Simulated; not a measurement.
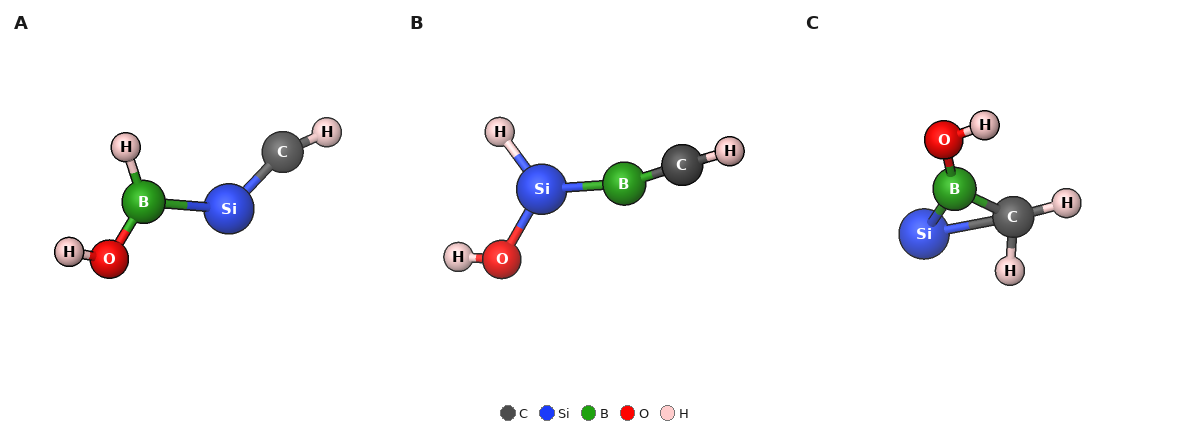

3 stationary structures of one formula. Geometries: PBE0-D4/def2-TZVP. Electronic energies: ωB97M-V/def2-TZVPP, without zero-point energy. No frequency run is at hand to confirm each as a minimum. Each is one conformer, not always the lowest.

> Which structure is the most stable?

C is lowest (C1); B lies 30.3 kcal/mol above it (Cs), A lies 34.8 kcal/mol above it (Cs).

Run times: 3 timed runs behind this (wB97M-V/def2-TZVPP; inputs of 7 atoms) took 2.4 to 2.6 s of wall time each, on 2 threads of AMD EPYC 9R45. The hosts were shared, so the times are rough. The program was a development build.
